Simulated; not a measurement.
# Au (hcp): from the first guess to the electronic structure, part 3 of 3

Aim: bring Au (hcp) to zero pressure, then compute its bands, density of states and charges. Whether the element takes this structure at low temperature is a separate question.

DFT r²SCAN, scalar-relativistic, plane waves, PAW (the target; the first runs use scalar-relativistic PBE). The steps go on from the part before.

## 5. Next volume: 17.593 Å³/atom, shape and atoms relaxed

This is Au in the hcp structure; at room conditions it is fcc.

Contents of input.yaml:

```yaml
crystal:
  lattice:
    - [2.8932228849, 0.0, 0.0]
    - [-1.4466114425, 2.5056045172, 0.0]
    - [0.0, 0.0, 4.8535995775]
  atoms:
    - { symbol: Au, position: [0.3333333333, 0.6666666667, 0.75] }
    - { symbol: Au, position: [0.6666666667, 0.3333333333, 0.25] }
basis:
  ecutwfc: 500
  ecutrho_ratio: 4
kpoints:
  mp_grid: { grid: [16, 16, 10] }
hamiltonian:
  xc: r2scan
scf:
  occupations: { method: gaussian, width: 0.05 }
output:
  forces: true
  stress: true
  eigenvalues: true
relax:
  f_tol: 0.01
  max_steps: 40
  cell: { stress_tol: 0.1, fix: [volume] }
```

Log (excerpt; [...] marks lines left out):

```text
Warning: RAYON_NUM_THREADS=2 ignored (pool sized by the plan → 2); use --threads N
[...]
Pseudopotentials: kind: paw
Pseudopotential: Au, paw, valence charge 19, recommended cutoff 500 eV (meta_gga), Au.paw
Functional definition: r2SCAN
[...]
Crystal: 2 atoms, lattice volume = 35.185 Å³
Basis set: ecut = 500 eV, 881 PW (Γ), exchange–correlation on 96×96×144 points (64 copies of the dense FFT grid, shifted against one another)
[...]
--- Relaxed structure (1 steps of the walk, 1 accepted, 1 SCFs on fresh bases) ---
  F+E_penalty+E_count = -26326.99827082 eV   max|allowed force component| = 5.551e-17 eV/Å   (the final SCF, on the basis selected at the relaxed cell)
  cell:  # Å, volume = 35.1851 Å³
    - [2.8932228849381625, 2.8867518984143712e-11, 0.0]
    - [-1.4466114424940812, 2.5056045171525168, 0.0]
    - [0.0, 0.0, 4.8535995775]
  atoms:
    - { symbol: Au, position: [0.33333333333333326, 0.6666666666666665, 0.75] }
    - { symbol: Au, position: [0.6666666666666666, 0.33333333333333326, 0.25] }
```

Wall time 16 s (2 threads of an Arm CPU, shared host); peak memory 0.51 GiB.

Relaxation path:

| step | energy from step 1 (meV/atom) | largest force component (eV/Å) | pressure (GPa) | volume (Å³/atom) |
| --- | --- | --- | --- | --- |
| 1 | 0.0 | 0.000 | 0.01 | 17.593 |
| 2 | 0.0 | 0.000 | 0.01 | 17.593 |

Step 1 is the start. Step 2 repeats the geometry before it on a plane-wave basis chosen anew for the final cell, which leaves the energy as it was. The run keeps the 24 symmetry operations that it found, so it can't reach a distortion that breaks them.

Result: volume 17.593 Å³/atom, pressure 0.01 GPa, no gap.

## 6. The volume search in one table

| step | level | mesh | relaxed | volume (Å³/atom) | pressure (GPa) |
| --- | --- | --- | --- | --- | --- |
| 2 | PBE | 8×8×4 | all | 18.088 | -0.09 |
| 3 | r²SCAN | 16×16×10 | shape, atoms | 18.088 | -3.86 |
| 4 | r²SCAN | 16×16×10 | shape, atoms | 17.623 | -0.26 |
| 5 | r²SCAN | 16×16×10 | shape, atoms | 17.593 | 0.01 |

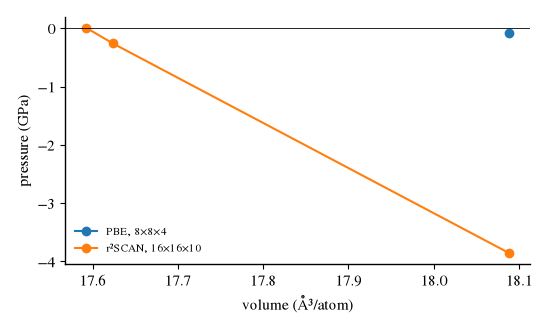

Pressure against volume, run by run.

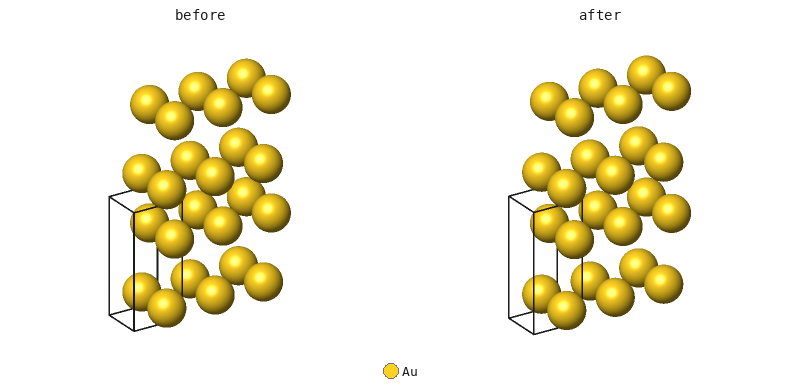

The structure before (left) and after (right), at one scale.

The cell before and after:

| cell as typed | before | after | change |
| --- | --- | --- | --- |
| a (Å) | 2.885 | 2.893 | +0.3 % |
| b (Å) | 2.885 | 2.893 | +0.3 % |
| c (Å) | 4.712 | 4.854 | +3.0 % |
| volume (Å³/atom) | 16.979 | 17.593 | +3.6 % |
| shortest distance (Å) | 2.885 | 2.893 | +0.3 % |
| space group | P6_3/mmc | P6_3/mmc | same |

## 7. The electronic structure

Edit input.yaml of step 5 so:

```diff
@@ -13,2 +13,8 @@
   mp_grid: { grid: [16, 16, 10] }
+  band_path:
+    path:
+      - [[0.0, 0.0, 0.0], [0.5, 0.0, 0.0], [0.33333333, 0.33333333, 0.0], [0.0, 0.0, 0.0], [0.0, 0.0, 0.5], [0.5, 0.0, 0.5], [0.33333333, 0.33333333, 0.5], [0.0, 0.0, 0.5]]
+      - [[0.5, 0.0, 0.5], [0.5, 0.0, 0.0]]
+      - [[0.33333333, 0.33333333, 0.5], [0.33333333, 0.33333333, 0.0]]
+    npoints: 14
 hamiltonian:
@@ -17,2 +23,3 @@
   occupations: { method: gaussian, width: 0.05 }
+  n_extra_bands: 13
 output:
@@ -21,5 +28,4 @@
   eigenvalues: true
-relax:
-  f_tol: 0.01
-  max_steps: 40
-  cell: { stress_tol: 0.1, fix: [volume] }
+  populations: true
+  dos: { projected: true, de: 0.02, nscf_kmesh: { grid: [24, 24, 15] } }
+  bader: true
```

Log (excerpt; [...] marks lines left out):

```text
Warning: RAYON_NUM_THREADS=2 ignored (pool sized by the plan → 2); use --threads N
scf.n_extra_bands = 13 over 19 filled bands (N_el = 38.0): the run solves 32 bands
[...]
[... 3 set-up lines as earlier in the session ...]
[...]
Crystal: 2 atoms, lattice volume = 35.185 Å³
[...]
        0.000000       0.036888      -0.000000
        0.000000      -0.000000      -0.051217
  P = ⅓ Tr σ = 0.0075 GPa (0.075 kbar)
--- Band table (eV; the first three rows and the last of 180) ---
[...]
--- Löwdin populations: 2 sites ---
  site symbol       q [e]
     0     Au     18.8616
     1     Au     18.8616
  spilling = 0.007284 (of n_electrons = 38.000000)
--- Bader charges: 2 sites ---
  site symbol  charge [e]  shift [e]
     0     Au      0.0000     0.0000
     1     Au      0.0000     0.0000
  estimated error of the sums over rays = 1.3e-5 e
```

Wall time 32 s (2 threads of an Arm CPU, shared host); peak memory 0.67 GiB.

Read off: volume 17.593 Å³/atom, pressure 0.01 GPa, metallic.

Band energies at the corners of the path (eV from the Fermi level), the three nearest on each side:

| point | filled | empty |
| --- | --- | --- |
| Γ | -2.40 -2.40 -0.84 | 2.60 |
| M | -2.18 -2.08 -1.90 | 0.40 1.55 5.96 |
| K | -2.65 -2.65 -2.58 | 2.39 2.39 4.05 |
| A | -2.85 -2.85 -2.85 |  |
| L | -2.56 -1.98 -1.98 | 0.64 0.64 3.96 |
| H | -3.87 -2.34 -2.34 | 4.32 4.32 4.77 |

Empty levels over 7.0 eV, where the set of bands solved is no longer complete, are left out.

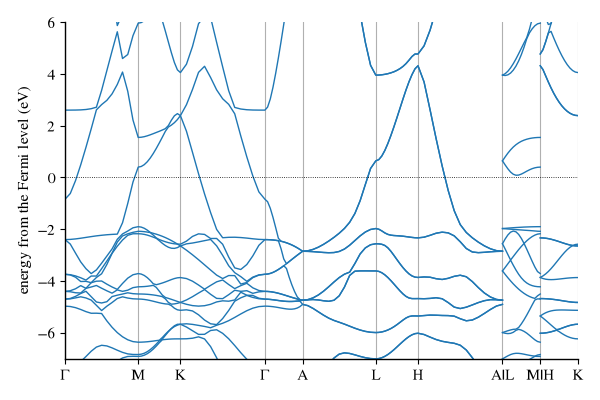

Bands along the path. Levels are joined in order of energy over 14 intervals a leg, so crossings can look like kinks. Deeper bands lie below the window.

Counts of states by energy window, in eV from the Fermi level:

| from | to | total | Au 5d | Au 6s |
| --- | --- | --- | --- | --- |
| -7 | -6 | 2.94 | 2.42 | 0.51 |
| -6 | -5 | 3.77 | 3.58 | 0.15 |
| -5 | -4 | 4.83 | 4.61 | 0.17 |
| -4 | -3 | 3.56 | 3.38 | 0.12 |
| -3 | -2 | 4.56 | 4.43 | 0.10 |
| -2 | -1 | 0.81 | 0.61 | 0.17 |
| -1 | 0 | 0.53 | 0.21 | 0.24 |
| 0 | 1 | 0.55 | 0.14 | 0.26 |
| 1 | 2 | 0.52 | 0.09 | 0.25 |
| 2 | 3 | 0.55 | 0.07 | 0.29 |
| 3 | 4 | 0.45 | 0.03 | 0.24 |
| 4 | 5 | 0.68 | 0.04 | 0.35 |
| 5 | 6 | 0.73 | 0.02 | 0.19 |

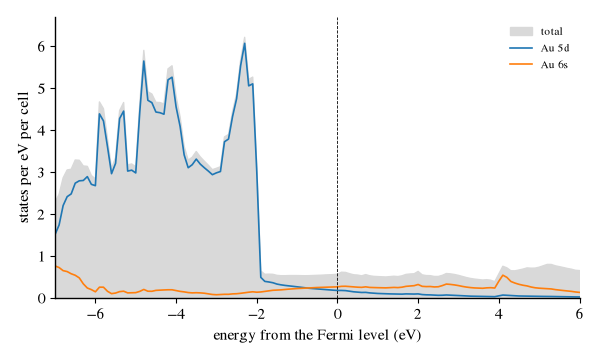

Total and projected density of states, in bins of 0.1 eV; the range shown is -7 to 6 eV.

The projection uses the shells of the potentials' files: it has no valence p orbitals on Au, so such weight is missing from the shares.

## 8. Results

This closing draws on all 3 parts. Changes of volume or cell count from the first structure of part 1.

| quantity | value |
| --- | --- |
| space group | P6_3/mmc (No. 194) |
| conventional cell | a = 2.893 Å, b = 2.893 Å, c = 4.854 Å, α = 90.00°, β = 90.00°, γ = 120.00° |
| volume | 17.593 Å³/atom |
| pressure | 0.01 GPa |
| gap | none (metal) |
| states at the Fermi level | 0.56 per eV per cell |

In words: Over the 4 runs shown the cell moved from 16.98 to 17.59 Å³/atom, a change of +3.6 %, where the pressure is zero within 0.01 GPa. r²SCAN puts the volume about 3 % below the PBE estimate, which also had a coarser mesh. Bands cross the Fermi level, so it is a metal at this level. Spin–orbit coupling is left out, though the cell holds Au; in elements this heavy it can shift levels and gaps by tenths of an eV.
